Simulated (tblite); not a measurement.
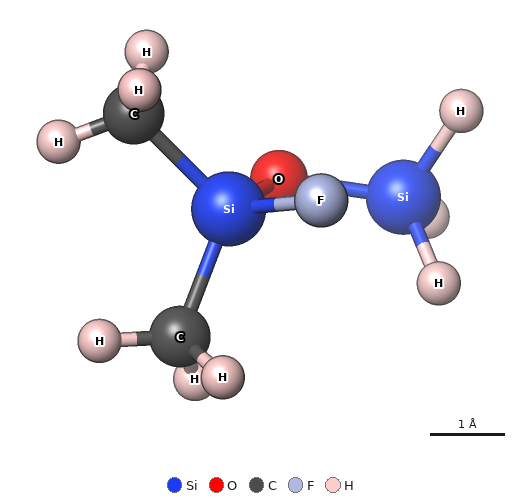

Fig. 1: The structure as given in the input (ball-and-stick view, seen at a tilt).

Geometry relaxation, with input and output: C2H9FOSi2

System: C2H9FOSi2, SMILES C[Si](C)(F)O[SiH3].
Method: GFN2-xTB geometry optimisation, gas phase (tblite 0.8.0).

The program's output:
```
step      E/eV     max force
  0    -578.69560    2.397
  1    -578.93292    1.739
  2    -579.04961    0.925
  3    -579.10543    0.799
  4    -579.15817    0.483
  5    -579.17663    0.386
  6    -579.20489    0.445
  7    -579.22083    0.403
  8    -579.23115    0.278
  9    -579.23928    0.298
 10    -579.24882    0.339
 11    -579.26124    0.446
 12    -579.27423    0.417
 13    -579.28534    0.247
 14    -579.29548    0.279
 15    -579.30807    0.304
 16    -579.32077    0.314
 17    -579.32762    0.212
 18    -579.33206    0.173
 19    -579.33762    0.227
 20    -579.34474    0.248
 21    -579.35198    0.223
 22    -579.35641    0.132
 23    -579.35851    0.100
 24    -579.36022    0.132
 25    -579.36326    0.197
 26    -579.36797    0.222
 27    -579.37315    0.168
 28    -579.37680    0.118
 29    -579.37938    0.106
 30    -579.38137    0.103
 31    -579.38371    0.152
 32    -579.38668    0.161
 33    -579.38920    0.115
 34    -579.39071    0.110
 35    -579.39179    0.095
 36    -579.39282    0.115
 37    -579.39420    0.100
 38    -579.39479    0.055
 39    -579.39514    0.040
 40    -579.39536    0.034
 41    -579.39562    0.057
 42    -579.39583    0.047
 43    -579.39596    0.024
 44    -579.39603    0.021
 45    -579.39609    0.027
 46    -579.39617    0.031
 47    -579.39627    0.025
 48    -579.39636    0.023
 49    -579.39645    0.024
 50    -579.39654    0.027
 51    -579.39663    0.030
 52    -579.39670    0.027
 53    -579.39674    0.017
 54    -579.39679    0.022
 55    -579.39687    0.038
 56    -579.39703    0.051
 57    -579.39730    0.056
 58    -579.39764    0.045
 59    -579.39800    0.051
 60    -579.39834    0.054
 61    -579.39871    0.055
 62    -579.39924    0.067
 63    -579.40004    0.081
 64    -579.40109    0.096
 65    -579.40230    0.091
 66    -579.39895    0.365
 67    -579.40403    0.072
 68    -579.40459    0.071
 69    -579.40628    0.153
 70    -579.40721    0.076
 71    -579.40916    0.062
 72    -579.40985    0.270
 73    -579.41184    0.067
 74    -579.41285    0.067
 75    -579.40736    0.451
 76    -579.41416    0.051
 77    -579.41492    0.046
 78    -579.41338    0.312
 79    -579.41650    0.043
 80    -579.41701    0.049
 81    -579.41750    0.107
 82    -579.41778    0.062
 83    -579.41808    0.045
 84    -579.41865    0.043
 85    -579.41926    0.052
 86    -579.41964    0.067
 87    -579.42011    0.052
 88    -579.42042    0.045
 89    -579.42081    0.056
 90    -579.42108    0.068
 91    -579.42136    0.046
 92    -579.42157    0.050
 93    -579.42178    0.046
 94    -579.42203    0.052
 95    -579.42242    0.065
 96    -579.42260    0.077
 97    -579.42306    0.042
 98    -579.42319    0.031
 99    -579.42336    0.030
100    -579.42344    0.030
101    -579.42362    0.028
102    -579.42372    0.025
103    -579.42380    0.017
104    -579.42385    0.016
105    -579.42389    0.014
106    -579.42393    0.020
107    -579.42398    0.022
108    -579.42404    0.020
109    -579.42411    0.021
110    -579.42419    0.020
111    -579.42426    0.026
112    -579.42434    0.027
113    -579.42440    0.017
114    -579.42448    0.014
115    -579.42451    0.014
116    -579.42456    0.016
117    -579.42459    0.017
118    -579.42465    0.017
119    -579.42471    0.019
120    -579.42480    0.019
121    -579.42488    0.017
122    -579.42494    0.017
123    -579.42500    0.019
124    -579.42506    0.019
125    -579.42512    0.017
126    -579.42521    0.025
127    -579.42536    0.031
128    -579.42557    0.051
129    -579.42583    0.063
130    -579.42600    0.068
131    -579.42626    0.033
132    -579.42642    0.037
133    -579.42672    0.058
134    -579.42688    0.056
135    -579.42703    0.030
136    -579.42713    0.023
137    -579.42723    0.025
138    -579.42732    0.046
139    -579.42747    0.052
140    -579.42759    0.032
141    -579.42771    0.020
142    -579.42774    0.014
143    -579.42778    0.012
144    -579.42783    0.014
145    -579.42785    0.013
146    -579.42790    0.013
147    -579.42793    0.014
148    -579.42796    0.016
149    -579.42799    0.017
150    -579.42802    0.016
151    -579.42805    0.012
152    -579.42807    0.007
```

Trajectory as extended XYZ (Å, eV, eV/Å), 7 of the 27 frames kept, from step=0 to step=152:
```
15
Properties=species:S:1:pos:R:3:forces:R:3 step=0 energy=-578.69560
Si   -0.3982    0.0559   -0.1015    1.6040   0.9850   0.2520
O     0.8864    0.5615   -1.0836    0.5330  -0.9260   2.1460
Si    2.4358    0.3650   -0.3987   -0.0010   0.2510  -0.4120
C    -1.7688    1.2876   -0.3407   -0.6930   0.0970   0.0990
C    -0.9161   -1.6887   -0.4339   -0.3340  -1.8630   1.2510
F     0.1571    0.1438    1.5069   -0.6030  -0.0810  -1.5030
H     3.4014    0.1853   -1.4946   -0.4360   0.0980  -0.0650
H     2.8469    1.5270    0.4282   -0.3920  -0.2040  -0.3080
H     2.5546   -0.8266    0.4627   -0.2160   0.1410  -0.2010
H    -2.5448    0.8929   -1.0200    0.3200   0.2790   0.5420
H    -1.3469    2.1635   -0.8058   -0.1470   0.3790   0.0120
H    -2.2104    1.5528    0.6335    0.0420  -0.0310  -0.6490
H    -0.7670   -2.2672    0.5505   -0.4490   0.6620  -1.3850
H    -1.9863   -1.7904   -0.7335    1.0090   0.0440   0.2630
H    -0.2794   -2.2075   -1.1501   -0.2380   0.1700  -0.0420
15
Properties=species:S:1:pos:R:3:forces:R:3 step=24 energy=-579.36022
Si   -0.4775    0.0329   -0.0097    0.0680  -0.0030   0.1130
O     0.9958    0.3369   -0.6146   -0.0160   0.0340   0.0710
Si    2.6131    0.3377   -0.3810   -0.1140   0.0440  -0.0200
C    -1.7703    1.3574   -0.3954    0.0180   0.0190  -0.0110
C    -0.9287   -1.7594   -0.4041    0.0010  -0.0750   0.0050
F    -0.2932    0.1333    1.6039    0.0300  -0.0530   0.0040
H     3.1389    0.2757   -1.7428   -0.0330   0.0190   0.0120
H     2.9385    1.5670    0.3339    0.0150   0.0660  -0.0290
H     3.0097   -0.8182    0.4189   -0.0300  -0.0630  -0.0170
H    -2.5458    1.0122   -1.0694    0.0440  -0.0420  -0.0720
H    -1.3276    2.2482   -0.8234    0.0350   0.0600  -0.0630
H    -2.2596    1.6475    0.5293    0.0030   0.0130   0.0260
H    -0.7995   -2.3686    0.4851    0.0000  -0.0470   0.0090
H    -1.9525   -1.8890   -0.7376   -0.0190   0.0600   0.0030
H    -0.2770   -2.1588   -1.1739   -0.0020  -0.0320  -0.0320
15
Properties=species:S:1:pos:R:3:forces:R:3 step=54 energy=-579.39679
Si   -0.5187   -0.0233    0.1496   -0.0130   0.0040   0.0070
O     0.9934    0.3406   -0.2782   -0.0070  -0.0030  -0.0040
Si    2.6110    0.3953   -0.3870    0.0110  -0.0050  -0.0190
C    -1.6849    1.3472   -0.4357    0.0010  -0.0010  -0.0080
C    -0.9602   -1.7859   -0.3826    0.0040   0.0090   0.0050
F    -0.5104    0.0048    1.7717    0.0000  -0.0080   0.0080
H     2.8722    0.3641   -1.8259    0.0110   0.0060   0.0020
H     3.0271    1.6485    0.2372   -0.0060  -0.0010   0.0020
H     3.1662   -0.7745    0.2907   -0.0010  -0.0010   0.0080
H    -2.3740    0.9977   -1.1978   -0.0020   0.0000  -0.0060
H    -1.1338    2.1845   -0.8520    0.0030   0.0100   0.0070
H    -2.2779    1.7197    0.3943    0.0020  -0.0040  -0.0060
H    -0.8075   -2.4808    0.4383    0.0050  -0.0030  -0.0070
H    -1.9976   -1.8695   -0.6916    0.0070  -0.0040   0.0120
H    -0.3407   -2.1137   -1.2118   -0.0140   0.0000  -0.0030
15
Properties=species:S:1:pos:R:3:forces:R:3 step=78 energy=-579.41338
Si   -0.5125   -0.0500    0.1086   -0.0220  -0.0110  -0.0170
O     0.9928    0.1936   -0.4218    0.0130   0.0000   0.0090
Si    2.6014    0.4083   -0.3669    0.0030  -0.0190   0.0140
C    -1.6199    1.3588   -0.4976   -0.0230   0.0600  -0.0280
C    -1.0390   -1.8154   -0.3252   -0.0780  -0.1700  -0.0590
F    -0.4263    0.0526    1.7264   -0.0150  -0.0040  -0.0270
H     2.9805    0.4599   -1.7768    0.0080  -0.0240  -0.0070
H     2.8647    1.6717    0.3178    0.0000   0.0080   0.0200
H     3.1832   -0.7294    0.3469   -0.0050   0.0320  -0.0330
H    -2.0672    1.1394   -1.4651    0.0410   0.0260   0.0890
H    -1.0487    2.2812   -0.5997   -0.0770  -0.0910   0.0120
H    -2.4284    1.5450    0.2062    0.0490  -0.0200  -0.0620
H    -0.4209   -2.5250    0.2324   -0.1580   0.0940  -0.1690
H    -2.0850   -2.0165   -0.0730    0.2900   0.0900  -0.0520
H    -0.9104   -2.0193   -1.3930   -0.0250   0.0290   0.3100
15
Properties=species:S:1:pos:R:3:forces:R:3 step=102 energy=-579.42372
Si   -0.4914   -0.0599    0.0977   -0.0200  -0.0140   0.0030
O     1.0212    0.1539   -0.4232   -0.0070  -0.0020  -0.0020
Si    2.6213    0.4241   -0.3596    0.0150   0.0010  -0.0140
C    -1.5982    1.3400   -0.5270   -0.0060   0.0100  -0.0010
C    -1.0775   -1.8121   -0.3027   -0.0020  -0.0150   0.0080
F    -0.4194    0.0624    1.7139    0.0070   0.0070   0.0010
H     3.0091    0.4935   -1.7671   -0.0060  -0.0080   0.0050
H     2.8451    1.6868    0.3410   -0.0060   0.0050   0.0060
H     3.2382   -0.6998    0.3423   -0.0030  -0.0020  -0.0040
H    -1.9171    1.1814   -1.5523    0.0110  -0.0030   0.0020
H    -1.0786    2.2926   -0.4887    0.0050   0.0140   0.0020
H    -2.4911    1.4279    0.0845    0.0000  -0.0160  -0.0030
H    -0.3778   -2.5500    0.0800   -0.0040   0.0010   0.0000
H    -2.0442   -2.0092    0.1516    0.0110   0.0050  -0.0110
H    -1.1754   -1.9766   -1.3711    0.0060   0.0150   0.0070
15
Properties=species:S:1:pos:R:3:forces:R:3 step=132 energy=-579.42642
Si   -0.4994   -0.0627    0.1146    0.0270  -0.0070   0.0170
O     1.0215    0.1155   -0.3950    0.0000   0.0160  -0.0010
Si    2.6162    0.4210   -0.3799   -0.0160  -0.0010   0.0140
C    -1.5807    1.3461   -0.5335    0.0250  -0.0200   0.0180
C    -1.0863   -1.8145   -0.2796   -0.0050   0.0060  -0.0040
F    -0.4398    0.0799    1.7293    0.0050   0.0050   0.0080
H     2.9615    0.4891   -1.7973    0.0090   0.0050  -0.0150
H     2.8291    1.6899    0.3136    0.0060  -0.0010  -0.0050
H     3.2739   -0.6902    0.3053   -0.0080   0.0020   0.0010
H    -1.7380    1.2726   -1.6047   -0.0020   0.0200   0.0040
H    -1.1207    2.3087   -0.3292   -0.0060   0.0060  -0.0170
H    -2.5536    1.3378   -0.0527   -0.0150  -0.0020  -0.0110
H    -0.3813   -2.5505    0.0948    0.0150  -0.0130  -0.0020
H    -2.0471   -2.0170    0.1815   -0.0320   0.0010   0.0000
H    -1.1911   -1.9709   -1.3480   -0.0020  -0.0160  -0.0060
15
Properties=species:S:1:pos:R:3:forces:R:3 step=152 energy=-579.42807
Si   -0.4957   -0.0626    0.1237   -0.0010   0.0010   0.0030
O     1.0178    0.1257   -0.4028   -0.0010  -0.0010   0.0000
Si    2.6143    0.4189   -0.4032    0.0020   0.0040   0.0000
C    -1.5765    1.3448   -0.5271   -0.0040   0.0010   0.0060
C    -1.0917   -1.8143   -0.2613   -0.0010   0.0010   0.0000
F    -0.4227    0.0840    1.7375    0.0030   0.0010  -0.0030
H     2.9510    0.4789   -1.8240    0.0010  -0.0050   0.0000
H     2.8444    1.6910    0.2781    0.0020   0.0030   0.0030
H     3.2650   -0.6933    0.2860    0.0050  -0.0040   0.0000
H    -1.5989    1.3654   -1.6118   -0.0030  -0.0020  -0.0040
H    -1.2010    2.3061   -0.1878   -0.0020   0.0040   0.0010
H    -2.5993    1.2484   -0.1764   -0.0020   0.0010  -0.0020
H    -0.4135   -2.5527    0.1571   -0.0030  -0.0030  -0.0020
H    -2.0757   -1.9933    0.1612    0.0040   0.0020  -0.0040
H    -1.1533   -1.9922   -1.3301    0.0000  -0.0030   0.0020
```

This output came from the following input.

Input file:
```
{"job": {"kind": "relax", "xc": "GFN2-xTB", "basis": "xTB"}, "charge": 0, "multiplicity": 1}
Si    -0.398191     0.055855    -0.101546
O      0.886375     0.561467    -1.083632
Si     2.435810     0.365003    -0.398712
C     -1.768772     1.287622    -0.340677
C     -0.916141    -1.688670    -0.433903
F      0.157058     0.143808     1.506937
H      3.401447     0.185282    -1.494632
H      2.846949     1.527017     0.428188
H      2.554584    -0.826624     0.462673
H     -2.544800     0.892877    -1.020022
H     -1.346928     2.163514    -0.805811
H     -2.210396     1.552768     0.633457
H     -0.767044    -2.267159     0.550518
H     -1.986294    -1.790391    -0.733486
H     -0.279398    -2.207500    -1.150141
```

The first line tells a small driver script what to run in tblite; the rest is the geometry in Å.

Launch command:
```bash
OMP_NUM_THREADS=1 python <driver script> task.json out
```

Key numbers:

| quantity | value |
| --- | --- |
| outcome | converged |
| total energy | −579.4281 eV |
| hardware | 1 CPU thread, shared host |
| wall time | 2.5 s |
| peak memory | 0.18 GiB |

Hardware used: one thread of Intel Xeon 6975P-C. The machine was shared with other jobs.
